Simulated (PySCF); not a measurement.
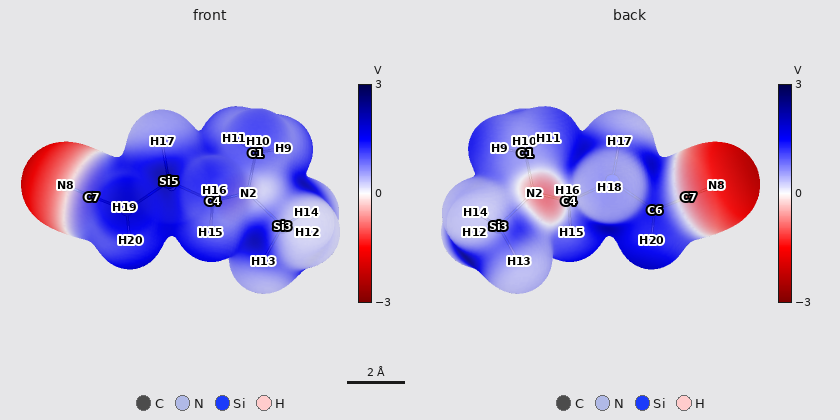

*C$_{4}$H$_{12}$N$_{2}$Si$_{2}$. The electrostatic potential painted on the density surface at 0.004 e/bohr³, seen from the front and from behind; red is negative and blue positive.*

Geometry: GFN2-xTB.

Level of theory: PBE0/pcSseg-1, SCF density, gas phase, non-relativistic (PySCF).

| atom | x (Å) | y (Å) | z (Å) |
| --- | --- | --- | --- |
| C | -1.7048 | 1.4385 | -0.7211 |
| N | -1.4781 | 0.0732 | -0.3352 |
| Si | -2.7832 | -0.9919 | 0.0112 |
| C | -0.1776 | -0.4185 | -0.7337 |
| Si | 1.2687 | 0.4935 | 0.1278 |
| C | 2.7880 | -0.6762 | -0.0083 |
| C | 3.9312 | -0.0635 | 0.5842 |
| N | 4.8332 | 0.4485 | 1.0683 |
| H | -2.7024 | 1.7459 | -0.4197 |
| H | -1.6137 | 1.5722 | -1.8063 |
| H | -0.9746 | 2.0950 | -0.2381 |
| H | -3.4850 | -1.5380 | -1.1648 |
| H | -2.1852 | -2.0983 | 0.7588 |
| H | -3.7214 | -0.2043 | 0.8072 |
| H | -0.1369 | -1.4821 | -0.4934 |
| H | -0.0682 | -0.3433 | -1.8270 |
| H | 1.6258 | 1.7470 | -0.5492 |
| H | 0.9698 | 0.7312 | 1.5411 |
| H | 3.0132 | -0.8989 | -1.0526 |
| H | 2.5959 | -1.6192 | 0.5059 |

### Where is the surface potential most negative and most positive?

The most negative region (about −2.2 V, or −51 kcal/mol for a unit charge) lies over N8, the most positive (about +2.2 V, or +51 kcal/mol for a unit charge) over Si3 and Si5. N8 is a likely acceptor of a hydrogen bond.

The PBE0/pcSseg-1 NMR shielding run behind this (20 atoms in its input) took 2.4 min of wall time on one thread of Intel Xeon at 2.5 GHz, with a peak memory of 0.95 GiB. The host was shared with other jobs.
